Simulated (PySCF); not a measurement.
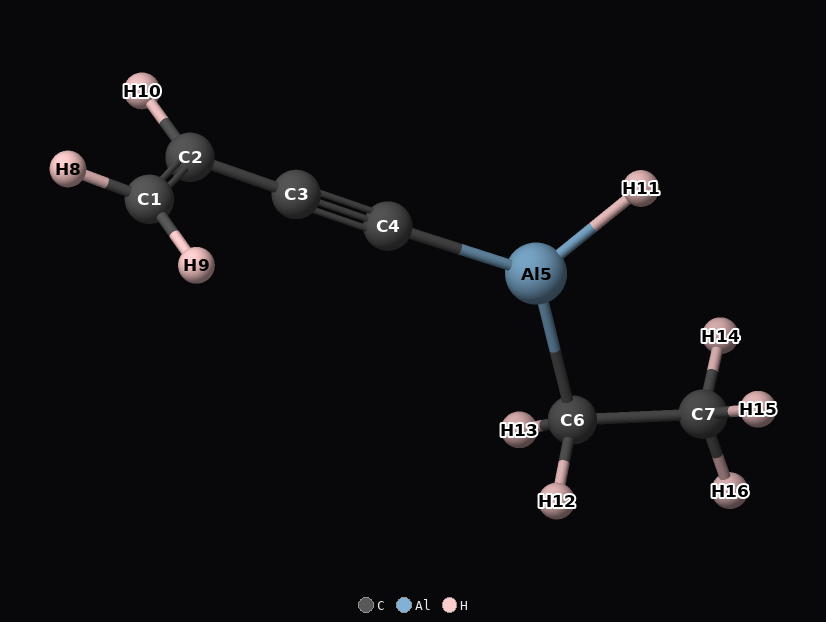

The atoms are numbered. The computed structure is the end point of a GFN2-xTB optimisation. No frequency run is at hand to confirm it as a minimum.

Q: Describe the coordination of atom 6.

A: C6 has 4 neighbours (Al5 at 2.01, C7 at 1.54, H12 at 1.10, H13 at 1.10 Å); the arrangement is tetrahedral.

Q: How are the neighbours of atom 4 arranged?

A: C4 has 2 neighbours (C3 at 1.22, Al5 at 1.94 Å); the arrangement is linear.

Q: How are the neighbours of atom 7 arranged?

A: C7 has 4 neighbours (C6 at 1.54, H14 at 1.09, H15 at 1.09, H16 at 1.09 Å); the arrangement is tetrahedral.

Q: Describe the coordination of atom 3.

A: C3 has 2 neighbours (C2 at 1.41, C4 at 1.22 Å); the arrangement is linear.

Q: What is the dihedral angle C4–Al5–C6–C7?

A: 180° in size, that is anti.

Cost: the TDDFT wB97X-D/def2-SVPD run behind this (16 atoms in its input) took 72 s of wall time on one thread of Intel Xeon at 2.7 GHz, with a peak memory of 0.95 GiB. The host was shared, so the time is rough.
